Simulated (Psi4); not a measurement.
**A workflow on GeH2Cl2 (dichlorogermane)**

Wanted: a structure relaxation (singlet GeH2Cl2, CAM-B3LYP/def2-SVPD), then the energy (doublet [GeH2Cl2]+, UCAM-B3LYP/def2-SVPD), then a structure relaxation (doublet [GeH2Cl2]+, UCAM-B3LYP/def2-SVPD), then the energy (doublet [GeH2Cl2]−, UCAM-B3LYP/def2-SVPD), then a geometry optimisation (doublet [GeH2Cl2]−, UCAM-B3LYP/def2-SVPD) of Cl2GeH2. 

Program for the calculation: Psi4 1.11.

## 1. The structure to begin with

The species is GeH2Cl2 (5 atoms), meant as a singlet with charge 0. SMILES: `[Cl][GeH2][Cl]`. The shape is that of a PBE0-D4/def2-TZVP optimisation. The run starts from this shape.

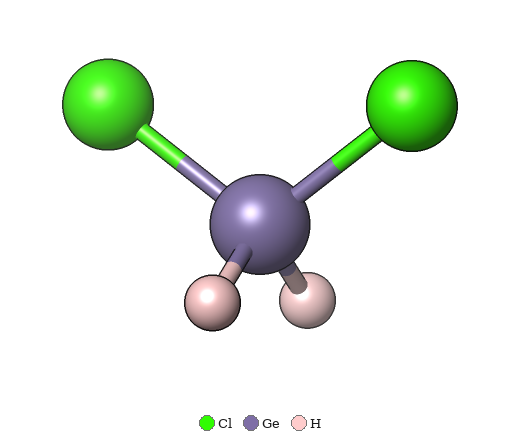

Viewed from a chosen angle; chlorine green, germanium purple, hydrogen pink.

## 2. A structure relaxation at CAM-B3LYP/def2-SVPD (density fitting) (run 1)

The input, input.in:

```
memory 1600 mb

molecule {
  0 1
  Cl    -1.771500    -0.157700     0.977200
  Ge     0.027400     0.080300    -0.156400
  Cl     1.579400    -1.030200     0.811000
  H     -0.198900    -0.525000    -1.541400
  H      0.413600     1.558900    -0.131900
  symmetry c1
}

set basis def2-SVPD

E, wfn = opt("cam-b3lyp", return_wfn=True)
```

Command:

```
psi4 input.in input.out -n 1
```

input.out:

```text
[...]
  Running in c1 symmetry.
[...]
  Nuclear repulsion =  347.600220461253969
[...]
  Multiplicity = 1
[...]
  Nalpha       = 34
  Nbeta        = 34
[...]
    Number of basis functions: 108
[...]
   @DF-RKS iter   1: -2997.03135459867963   -2.08473e+00   2.19823e-02 DIIS/ADIIS
[...]
   @DF-RKS iter   6: -2998.29049714501343   -1.90994e-11   4.99530e-09 DIIS
[...]
  @DF-RKS Final Energy: -2998.29049714501343
   => Energetics <=
    Nuclear Repulsion Energy =            344.5739042920732800
    One-Electron Energy =               -4851.7074822074673648
    Two-Electron Energy =                1614.4346949826290256
    DFT Exchange-Correlation Energy =    -105.5916142122484160
    Empirical Dispersion Energy =           0.0000000000000000
    VV10 Nonlocal Energy =                  0.0000000000000000
    Total Energy =                      -2998.2904971450134326
[...]
 Multipole Moments:
 ------------------------------------------------------------------------------------
     Multipole            Electronic (a.u.)      Nuclear  (a.u.)        Total (a.u.)
 ------------------------------------------------------------------------------------
 L = 1.  Multiply by 2.5417464519 to convert [e a0] to [Debye]
 Dipole X            :          0.2593219           -0.1730283            0.0862936
 Dipole Y            :          1.4162910           -0.9449972            0.4712938
 Dipole Z            :         -2.2065789            1.4723037           -0.7342751
 Magnitude           :                                                    0.8767693
[...]
  -Total Gradient:
     Atom            X                  Y                   Z
    ------   -----------------  -----------------  -----------------
       1       -0.000014206191    -0.000039984460     0.000065250541
       2       -0.000010513678    -0.000057716819     0.000090188658
       3       -0.000001103071    -0.000043368066     0.000064580192
       4       -0.000006629485    -0.000040932914     0.000081335662
       5       -0.000011269675    -0.000056785419     0.000070676150
[...]
    Final optimized geometry and variables:
    Molecular point group: c1
    Full point group: C1
    Geometry (in Angstrom), charge = 0, multiplicity = 1:
    CL          -1.756798789284     0.079151866224     0.646391537694
    GE           0.058807035011     0.321175909528    -0.500392062312
    CL           1.624578640690    -0.801275121526     0.478676540553
    H           -0.169804013004    -0.295226053498    -1.873689090689
    H            0.444158787157     1.793621294534    -0.460812655009
    Psi4 run time: 0:00:30.87
[...]
```

Standard output:

```text
Optimizer: Optimization complete!
```

Run time: 32 s. Hardware: 1 thread of Intel Xeon 6975P-C (Granite Rapids), shared host; peak memory 0.73 GiB.

Steps, from the record of the run:

```tsv
step	energy from the first frame kept (eV)	largest force (eV/Å)
0	0.0000	0.5698
1	-0.0083	0.1327
2	-0.0089	0.0487
3	-0.0090	0.0228
4	-0.0090	0.0055
```

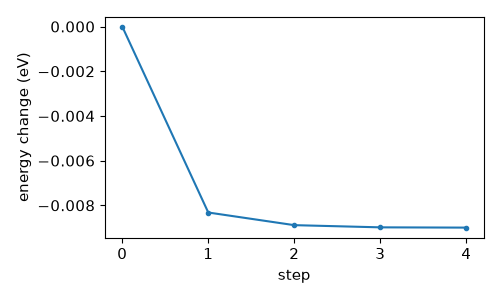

Energy along the run.

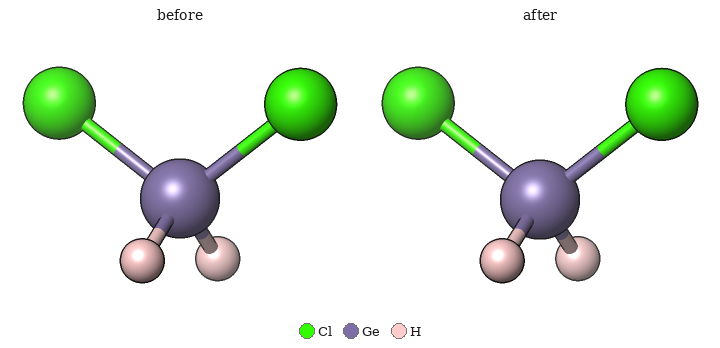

Before and after, at one scale.

After the run. Bond lengths: Cl1–Ge2 2.161 Å, Ge2–Cl3 2.161 Å, Ge2–H4 1.523 Å, Ge2–H5 1.523 Å. Angles: Cl1–Ge2–Cl3 108.1°, Cl1–Ge2–H4 107.9°, Cl1–Ge2–H5 107.9°, Cl3–Ge2–H4 107.9°, Cl3–Ge2–H5 107.9°, H4–Ge2–H5 116.9°.

## 3. The doublet cation: a single-point energy at UCAM-B3LYP/def2-SVPD (density fitting) (run 2)

The input, cl2geh2.py:

```python
import psi4

psi4.set_memory('1600 MB')
psi4.set_num_threads(1)
psi4.core.set_output_file('output.dat', False)

geom = psi4.geometry("""
1 2
Cl
Ge 1 2.161045
Cl 2 2.161045 1 108.0676
H 2 1.52255 1 107.88771 3 116.40958
H 2 1.52255 4 116.93475 1 -121.73661
symmetry c1
""")

psi4.set_options({
    'basis': 'def2-SVPD',
    'reference': 'uks',
})

E = psi4.energy('CAM-B3LYP')
print(f'total energy {E:.8f} hartree = {E * 27.211386:.5f} eV')
for k, v in sorted(psi4.core.scalar_variables().items()):
    print(f'{k:45s} {v:18.10f}')
```

Command:

```
python cl2geh2.py
```

output.dat:

```text
[...]
  Running in c1 symmetry.
[...]
  Nuclear repulsion =  344.573807515190424
[...]
  Multiplicity = 2
[...]
  Nalpha       = 34
  Nbeta        = 33
[...]
    Number of basis functions: 108
[...]
   @DF-UKS iter   1: -2996.63858368262163   -1.73708e+00   2.18861e-02 DIIS/ADIIS
[...]
   @DF-UKS iter   9: -2997.86750907756459   -6.12281e-08   5.34776e-07 DIIS
[...]
   @S^2 Observed:                7.579987036E-01
[...]
    Orbital Energies [Eh]
    ---------------------
    Alpha Occupied:
       1A   -399.082434     2A   -101.850882     3A   -101.850868
       4A    -50.140725     5A    -44.677364     6A    -44.677145
       7A    -44.676022     8A     -9.800358     9A     -9.800347
      10A     -7.568254    11A     -7.568240    12A     -7.566567
      13A     -7.566551    14A     -7.559147    15A     -7.559129
      16A     -6.599931    17A     -4.777177    18A     -4.775523
      19A     -4.772044    20A     -1.600962    21A     -1.599828
      22A     -1.596725    23A     -1.594979    24A     -1.594470
      25A     -1.171072    26A     -1.147665    27A     -0.887658
      28A     -0.721941    29A     -0.702976    30A     -0.701664
      31A     -0.654371    32A     -0.635592    33A     -0.635425
      34A     -0.623102
[...]
  @DF-UKS Final Energy: -2997.86750907756459
   => Energetics <=
    Nuclear Repulsion Energy =            344.5738075151904241
    One-Electron Energy =               -4835.4641624109353870
    Two-Electron Energy =                1598.3962512064174462
    DFT Exchange-Correlation Energy =    -105.3734053882370603
    Empirical Dispersion Energy =           0.0000000000000000
    VV10 Nonlocal Energy =                  0.0000000000000000
    Total Energy =                      -2997.8675090775650460
[...]
 Multipole Moments:
 ------------------------------------------------------------------------------------
     Multipole            Electronic (a.u.)      Nuclear  (a.u.)        Total (a.u.)
 ------------------------------------------------------------------------------------
 L = 1.  Multiply by 2.5417464519 to convert [e a0] to [Debye]
 Dipole X            :         -0.0000002            0.0000002            0.0000000
 Dipole Y            :          2.0387408           -1.4228797            0.6158611
 Dipole Z            :          1.4792827           -1.0325003            0.4467824
 Magnitude           :                                                    0.7608544
[...]
```

Standard output:

```text
total energy -2997.86750908 hartree = -81576.12997 eV
CURRENT ENERGY                                  -2997.8675090776
CURRENT REFERENCE ENERGY                        -2997.8675090776
DD SOLVATION ENERGY                                 0.0000000000
DFT FUNCTIONAL TOTAL ENERGY                     -2997.8675090776
DFT TOTAL ENERGY                                -2997.8675090776
DFT VV10 ENERGY                                     0.0000000000
DFT XC ENERGY                                    -105.3734053882
GRID ELECTRONS ALPHA                               33.9999918491
GRID ELECTRONS BETA                                32.9999951274
GRID ELECTRONS TOTAL                               66.9999869765
NUCLEAR REPULSION ENERGY                          344.5738075152
ONE-ELECTRON ENERGY                             -4835.4641624109
PCM POLARIZATION ENERGY                             0.0000000000
PE ENERGY                                           0.0000000000
SCF ITERATION ENERGY                            -2997.8675090776
SCF ITERATIONS                                      9.0000000000
SCF TOTAL ENERGY                                -2997.8675090776
TWO-ELECTRON ENERGY                              1598.3962512064
XC GRID RADIAL POINTS                              75.0000000000
XC GRID SPHERICAL POINTS                          302.0000000000
XC GRID TOTAL POINTS                           108706.0000000000
```

It took 8.4 s on 1 thread of Intel Xeon 6975P-C (Granite Rapids), shared host; peak memory 0.65 GiB.

## 4. The doublet cation: a geometry optimisation at UCAM-B3LYP/def2-SVPD (density fitting) (run 3)

The input, cl2geh2.py:

```python
import psi4

psi4.set_memory('1600 MB')
psi4.set_num_threads(1)
psi4.core.set_output_file('run.log', False)

geom = psi4.geometry("""
1 2
Cl    -3.37784954    -0.29815154     1.85994593
Ge     0.05314855     0.15920754    -0.30716175
Cl     3.01202880    -1.96191744     1.54301051
H     -0.37886363    -1.00562343    -2.90231697
H      0.78135829     2.94172532    -0.23236639
units au
symmetry c1
""")

psi4.set_options({
    'basis': 'def2-SVPD',
    'reference': 'uks',
    'geom_maxiter': 50,
})

energy_value, wavefunction = psi4.optimize("CAM-B3LYP", return_wfn=True)
print(f'total energy {energy_value:.8f} hartree = {energy_value * 27.211386:.5f} eV')
print(geom.to_string(dtype='xyz', units='Angstrom'))
```

Command:

```
python cl2geh2.py
```

run.log:

```text
[...]
  Running in c1 symmetry.
[...]
  Nuclear repulsion =  344.573849897077707
[...]
  Multiplicity = 2
[...]
  Nalpha       = 34
  Nbeta        = 33
[...]
    Number of basis functions: 108
[...]
   @DF-UKS iter   1: -2996.63858739176976   -1.73709e+00   2.18861e-02 DIIS/ADIIS
[...]
   @DF-UKS iter   9: -2997.86839080127766   -1.31877e-11   5.37661e-09 DIIS
[...]
   @S^2 Observed:                7.602785882E-01
[...]
  @DF-UKS Final Energy: -2997.86839080127766
   => Energetics <=
    Nuclear Repulsion Energy =            347.3738238166590691
    One-Electron Energy =               -4841.0448114273085594
    Two-Electron Energy =                1601.1772865287989589
    DFT Exchange-Correlation Energy =    -105.3746897194267973
    Empirical Dispersion Energy =           0.0000000000000000
    VV10 Nonlocal Energy =                  0.0000000000000000
    Total Energy =                      -2997.8683908012776556
[...]
 Multipole Moments:
 ------------------------------------------------------------------------------------
     Multipole            Electronic (a.u.)      Nuclear  (a.u.)        Total (a.u.)
 ------------------------------------------------------------------------------------
 L = 1.  Multiply by 2.5417464519 to convert [e a0] to [Debye]
 Dipole X            :          0.2209787           -0.1441997            0.0767790
 Dipole Y            :          1.2068566           -0.7875708            0.4192858
 Dipole Z            :         -1.8802815            1.2270302           -0.6532514
 Magnitude           :                                                    0.7800211
[...]
  -Total Gradient:
     Atom            X                  Y                   Z
    ------   -----------------  -----------------  -----------------
       1       -0.000050042576    -0.000017525173     0.000047669060
       2       -0.000003230558    -0.000017526769     0.000027263692
       3        0.000039395961    -0.000040830501     0.000043257438
       4       -0.000009828049    -0.000039591347     0.000009861023
       5        0.000003808715     0.000006808331     0.000041249591
[...]
    Final optimized geometry and variables:
    Molecular point group: c1
    Full point group: C1
    Geometry (in Bohr), charge = 1, multiplicity = 2:
    CL          -3.346296614126     0.198953354214     1.159985083625
    GE           0.104073714306     0.568403828222    -0.885572403184
    CL           3.111291843026    -1.482442775581     0.839689946584
    H           -0.324375785412    -0.567662054714    -3.559955602271
    H            0.844898364145     3.410488911580    -0.869172832223
[...]
```

The script printed:

```text
Some dependencies such as QCElemental have not yet finished migration to pydantic v2. If issues are encountered please downgrade pydantic or upgrade QCElemental as appropriate
	Previous geometry is closer to target in internal coordinates, so using that one.

	Best geometry has RMS(Delta(q)) = 6.22e-08

Optimizer: Optimization complete!
total energy -2997.86839080 hartree = -81576.15396 eV
5
1 2 Cl2GeH2
Cl                   -1.770783908338     0.105281581036     0.613837670971
Ge                    0.055073437841     0.300786352353    -0.468624734163
Cl                    1.646424739073    -0.784474932960     0.444344783761
H                    -0.171652273333    -0.300393822717    -1.883847375719
H                     0.447100959638     1.804753009251    -0.459946454946
```

Wall time 77 s (1 thread of Intel Xeon 6975P-C (Granite Rapids), shared host); peak memory 0.73 GiB.

Step by step:

```tsv
step	energy from the first frame kept (eV)	largest force (eV/Å)
0	0.0000	0.7347
1	-0.0176	0.2761
2	-0.0210	0.1055
3	-0.0223	0.0668
4	-0.0232	0.0510
5	-0.0236	0.0367
6	-0.0240	0.0145
7	-0.0240	0.0037
```

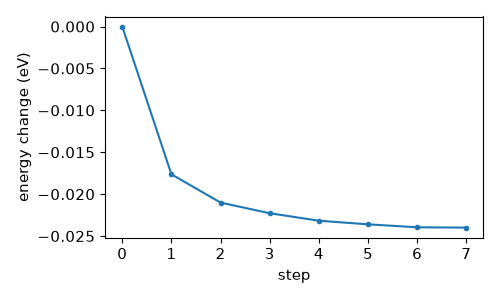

Energy along the run.

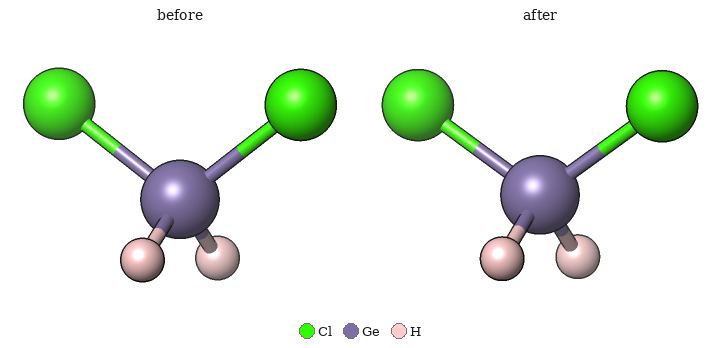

Before and after, at one scale.

After the run. Bond lengths: Cl1–Ge2 2.132 Å, Ge2–Cl3 2.132 Å, Ge2–H4 1.554 Å, Ge2–H5 1.554 Å. Angles: Cl1–Ge2–Cl3 112.0°, Cl1–Ge2–H4 107.6°, Cl1–Ge2–H5 107.6°, Cl3–Ge2–H4 107.6°, Cl3–Ge2–H5 107.6°, H4–Ge2–H5 114.6°.

## 5. The doublet anion: the energy at UCAM-B3LYP/def2-SVPD (density fitting) (run 4)

The input, calc.dat:

```
memory 1600 MB

molecule {
  -1 2
  Cl    -1.787481    -0.157775     0.984241
  Ge     0.028125     0.084249    -0.162543
  Cl     1.593897    -1.038202     0.816526
  H     -0.200486    -0.532153    -1.535840
  H      0.413477     1.556694    -0.122963
  symmetry c1
}

set {
  basis     def2-SVPD
  reference uks
}

result, w = energy("cam-b3lyp", return_wfn=True)
```

Command:

```
psi4 -n 1 calc.dat calc.out
```

calc.out:

```text
[...]
  Running in c1 symmetry.
[...]
  Nuclear repulsion =  344.573849491386170
[...]
  Multiplicity = 2
[...]
  Nalpha       = 35
  Nbeta        = 34
[...]
    Number of basis functions: 108
[...]
   @DF-UKS iter   1: -2996.80008408940012   -1.89858e+00   2.26082e-02 ADIIS/DIIS
[...]
   @DF-UKS iter  12: -2998.26882675679781   -2.54793e-07   3.42400e-07 DIIS
[...]
   @S^2 Observed:                7.520527134E-01
[...]
    Orbital Energies [Eh]
    ---------------------
    Alpha Occupied:
       1A   -398.618565     2A   -101.395530     3A   -101.395523
       4A    -49.679568     5A    -44.216276     6A    -44.215318
       7A    -44.213748     8A     -9.348648     9A     -9.348647
      10A     -7.116110    11A     -7.116098    12A     -7.110442
      13A     -7.110425    14A     -7.110255    15A     -7.110246
      16A     -6.140541    17A     -4.318869    18A     -4.315150
      19A     -4.310757    20A     -1.143073    21A     -1.142276
      22A     -1.136571    23A     -1.136119    24A     -1.134432
      25A     -0.734795    26A     -0.712033    27A     -0.459571
      28A     -0.287727    29A     -0.283869    30A     -0.281989
      31A     -0.218802    32A     -0.217207    33A     -0.208079
      34A     -0.197975    35A      0.047856
[...]
  @DF-UKS Final Energy: -2998.26882675679781
   => Energetics <=
    Nuclear Repulsion Energy =            344.5738494913861700
    One-Electron Energy =               -4865.8245222324694623
    Two-Electron Energy =                1628.7185426144249050
    DFT Exchange-Correlation Energy =    -105.7366966301385816
    Empirical Dispersion Energy =           0.0000000000000000
    VV10 Nonlocal Energy =                  0.0000000000000000
    Total Energy =                      -2998.2688267567973526
[...]
 Multipole Moments:
 ------------------------------------------------------------------------------------
     Multipole            Electronic (a.u.)      Nuclear  (a.u.)        Total (a.u.)
 ------------------------------------------------------------------------------------
 L = 1.  Multiply by 2.5417464519 to convert [e a0] to [Debye]
 Dipole X            :          0.1403541           -0.1730277           -0.0326736
 Dipole Y            :          0.7665504           -0.9449975           -0.1784471
 Dipole Z            :         -1.1942834            1.4723054            0.2780220
 Magnitude           :                                                    0.3319746
[...]
```

Wall time 12 s (1 thread of Intel Xeon 6975P-C (Granite Rapids), shared host); peak memory 0.66 GiB.

(Continued in part 2 of 2.)
